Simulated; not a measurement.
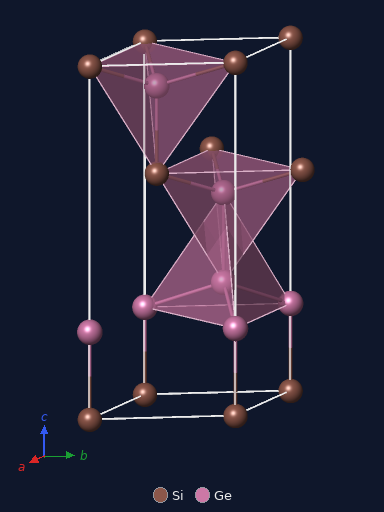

Structure drawing (polyhedral), viewed slightly off an axis. The wireframe shows the conventional unit cell. Some atoms of the next cells are drawn as well.

SiGe$_{2}$, space group P3m1 (No. 156), a = 3.954 Å, b = 3.954 Å, c = 9.658 Å, α = 90.00°, β = 90.00°, γ = 120.00°. Its origin is a structure type filled with these elements by a generator (whether the compound takes this form wasn't checked). Earlier steps of the study, as a rule a relaxation of our own, may have changed the cell and positions, so they can lie some per cent off the listed ones. It went into a calculation with the program.

This one geometry was computed with an electronic-structure code (DFT, plane waves, PAW) at five levels of theory: r2SCAN, PBE, PBE with spin-orbit coupling, HSE06 and PBE0. It was relaxed beforehand with r2SCAN.

Q: Which level gives the highest pressure at this volume, and what does that say about its equilibrium volume?

A: Highest: PBE (2.6 GPa) and PBE with spin-orbit coupling (2.6 GPa), which points to the largest equilibrium volume. Lowest, with the smallest volume: r2SCAN (0.0 GPa), HSE06 (0.3 GPa) and PBE0 (0.1 GPa). Levels within 0.5 GPa of each other can't be told apart.

Q: How does the band gap change with the level of theory?

A: PBE with spin-orbit coupling: a gap of 0.45 eV, indirect; PBE: a gap of 0.56 eV, indirect; r2SCAN: a gap of 0.74 eV, indirect; HSE06: a gap of 1.04 eV, indirect; PBE0: a gap of 1.67 eV, indirect.

Q: Collect the results in a table.

A:
| level | cutoff (eV) | k-mesh of the run's cell | gap (eV) | pressure (GPa) |
| --- | --- | --- | --- | --- |
| r2SCAN | 500 | 12×12×4 | 0.74 | 0.0 |
| PBE | 420 | 12×12×4 | 0.56 | 2.6 |
| PBE with spin-orbit coupling | 420 | 12×12×4 | 0.45 | 2.6 |
| HSE06 | 420 | 6×6×2 | 1.04 | 0.3 |
| PBE0 | 420 | 6×6×2 | 1.67 | 0.1 |

Gaps are taken on the k-mesh, the band path or extra points of each run.

Timing: 5 timed runs behind this (inputs of 6 atoms) took 15 s to 1.9 min of wall time each (median 81 s), on 4 threads of Arm Neoverse V2. Among them: PBE band structure, 15 s; r2SCAN single point, 21 s; HSE06 single point, 1.8 min; PBE0 single point, 1.9 min. Launch command: `dft run input.yaml --threads 4 --pin off --max-ram 6451MiB --backend cpu --events-out ev --progress --plain --runs-dir out`. This isn't a like-for-like benchmark. The hosts were shared, and the program was a development build.
